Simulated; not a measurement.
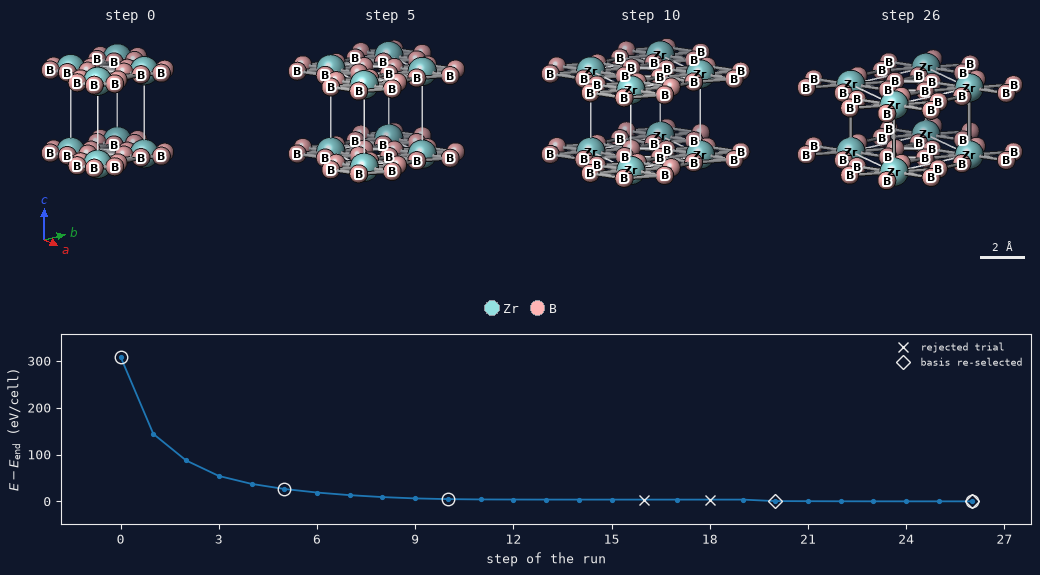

Frames of a relaxation of solid ZrB6 (a generated structure, set up in P6/mmm) (coarse preliminary run), marked on the history of the run. A ball-and-stick model of the cell of the calculation, seen slightly off an axis.

Method: DFT PBE, scalar-relativistic, plane waves, PAW. Set-up: plane-wave cutoff 420 eV; k-point mesh 6 × 6 × 4; occupations gaussian; smearing width 0.1 eV; no spin polarisation; cell and atoms relaxed; force threshold 0.04 eV/Å; at most 70 steps.

### What happens along the run?

The largest moves relative to the cell, 0.57 Å, are those of B atoms. Zr stays in place. The volume changes by +109.9 %, with a = b 3.426 → 5.519 Å (+61.1 %), c 3.884 → 3.141 Å (−19.1 %). Some distances before and after: B–B 2.014 → 4.378 Å, Zr–Zr 3.426 → 5.519 Å, B–B 1.744 → 3.791 Å, B–Zr 1.007 → 2.189 Å. Near contacts open: B–B (1.01 → 2.19 Å). The space group stays P6/mmm (No. 191). After 22 accepted moves (26 points after the start) the energy has fallen by 308.737 eV per cell of the calculation. The largest force component goes from 210 to 0.00046 eV/Å. Pressure: 1896.30 GPa at the start and 0.06 GPa at the end. The line search rejected the trial steps at points 16, 18 of the run, counted from 0. At 2 points the geometry stayed and the basis and grid were re-selected for the new cell (energy shift of 3.184 eV per cell of the calculation at most each time). Cost: 47 s on 1 thread of Intel(R) Xeon(R) Platinum 8375C CPU @ 2.90GHz (Ice Lake) (shared host), peak memory 0.44 GiB. Energy changes below include the shifts from bases selected anew. From step 0 to 5: B atoms move most (0.40 Å), volume +54.2 %, energy −282.297 eV per cell of the calculation. From step 5 to 10: B atoms move most (0.02 Å), volume +39.7 %, energy −21.691 eV per cell of the calculation. From step 10 to 26: B atoms move most (0.03 Å), volume −2.6 %, energy −4.748 eV per cell of the calculation.

```json
{"step": "0", "E − E(0), meV/atom": "0.00", "largest force component, eV/Å": "214.8266", "pressure, GPa": "1896.30", "volume, Å³/atom": "5.640", "note": ""}
{"step": "1", "E − E(0), meV/atom": "-23520.66", "largest force component, eV/Å": "86.2837", "pressure, GPa": "927.75", "volume, Å³/atom": "6.202", "note": ""}
{"step": "2", "E − E(0), meV/atom": "-31614.29", "largest force component, eV/Å": "46.6014", "pressure, GPa": "577.52", "volume, Å³/atom": "6.794", "note": ""}
{"step": "3", "E − E(0), meV/atom": "-36350.43", "largest force component, eV/Å": "20.8505", "pressure, GPa": "374.76", "volume, Å³/atom": "7.399", "note": ""}
{"step": "4", "E − E(0), meV/atom": "-38774.16", "largest force component, eV/Å": "8.9074", "pressure, GPa": "268.59", "volume, Å³/atom": "8.030", "note": ""}
{"step": "5", "E − E(0), meV/atom": "-40328.21", "largest force component, eV/Å": "3.7406", "pressure, GPa": "190.63", "volume, Å³/atom": "8.699", "note": ""}
{"step": "6", "E − E(0), meV/atom": "-41415.97", "largest force component, eV/Å": "2.0413", "pressure, GPa": "135.55", "volume, Å³/atom": "9.390", "note": ""}
{"step": "7", "E − E(0), meV/atom": "-42214.02", "largest force component, eV/Å": "0.6463", "pressure, GPa": "97.14", "volume, Å³/atom": "10.089", "note": ""}
{"step": "8", "E − E(0), meV/atom": "-42804.32", "largest force component, eV/Å": "0.2815", "pressure, GPa": "68.00", "volume, Å³/atom": "10.778", "note": ""}
{"step": "9", "E − E(0), meV/atom": "-43207.53", "largest force component, eV/Å": "0.1474", "pressure, GPa": "41.44", "volume, Å³/atom": "11.468", "note": ""}
{"step": "10", "E − E(0), meV/atom": "-43426.90", "largest force component, eV/Å": "0.0945", "pressure, GPa": "18.64", "volume, Å³/atom": "12.152", "note": ""}
{"step": "11", "E − E(0), meV/atom": "-43522.40", "largest force component, eV/Å": "0.1101", "pressure, GPa": "4.05", "volume, Å³/atom": "12.136", "note": ""}
{"step": "12", "E − E(0), meV/atom": "-43549.61", "largest force component, eV/Å": "0.0096", "pressure, GPa": "0.18", "volume, Å³/atom": "11.688", "note": ""}
{"step": "13", "E − E(0), meV/atom": "-43567.90", "largest force component, eV/Å": "0.0498", "pressure, GPa": "-0.30", "volume, Å³/atom": "11.105", "note": ""}
{"step": "14", "E − E(0), meV/atom": "-43570.14", "largest force component, eV/Å": "0.0128", "pressure, GPa": "0.24", "volume, Å³/atom": "10.919", "note": ""}
{"step": "15", "E − E(0), meV/atom": "-43570.50", "largest force component, eV/Å": "0.0040", "pressure, GPa": "0.14", "volume, Å³/atom": "10.887", "note": ""}
{"step": "16", "E − E(0), meV/atom": "-43563.89", "largest force component, eV/Å": "0.0737", "pressure, GPa": "-0.91", "volume, Å³/atom": "10.396", "note": "rejected"}
{"step": "17", "E − E(0), meV/atom": "-43570.60", "largest force component, eV/Å": "0.0065", "pressure, GPa": "0.04", "volume, Å³/atom": "10.879", "note": ""}
{"step": "18", "E − E(0), meV/atom": "-43571.42", "largest force component, eV/Å": "0.0039", "pressure, GPa": "-0.45", "volume, Å³/atom": "10.783", "note": "rejected"}
{"step": "19", "E − E(0), meV/atom": "-43570.84", "largest force component, eV/Å": "0.0078", "pressure, GPa": "-0.03", "volume, Å³/atom": "10.857", "note": ""}
{"step": "20", "E − E(0), meV/atom": "-44025.67", "largest force component, eV/Å": "0.8706", "pressure, GPa": "17.84", "volume, Å³/atom": "10.857", "note": "same geometry, new basis"}
{"step": "21", "E − E(0), meV/atom": "-44055.83", "largest force component, eV/Å": "0.4918", "pressure, GPa": "14.49", "volume, Å³/atom": "10.861", "note": ""}
{"step": "22", "E − E(0), meV/atom": "-44085.97", "largest force component, eV/Å": "0.0034", "pressure, GPa": "8.77", "volume, Å³/atom": "11.230", "note": ""}
{"step": "23", "E − E(0), meV/atom": "-44098.41", "largest force component, eV/Å": "0.5473", "pressure, GPa": "0.28", "volume, Å³/atom": "11.897", "note": ""}
{"step": "24", "E − E(0), meV/atom": "-44103.39", "largest force component, eV/Å": "0.0568", "pressure, GPa": "0.09", "volume, Å³/atom": "11.817", "note": ""}
{"step": "25", "E − E(0), meV/atom": "-44103.41", "largest force component, eV/Å": "0.0001", "pressure, GPa": "-0.02", "volume, Å³/atom": "11.836", "note": ""}
{"step": "26", "E − E(0), meV/atom": "-44105.22", "largest force component, eV/Å": "0.0005", "pressure, GPa": "0.06", "volume, Å³/atom": "11.836", "note": "same geometry, new basis"}
```

Limits of the set-up: the k-point mesh may be coarse for a cell with partly filled bands.
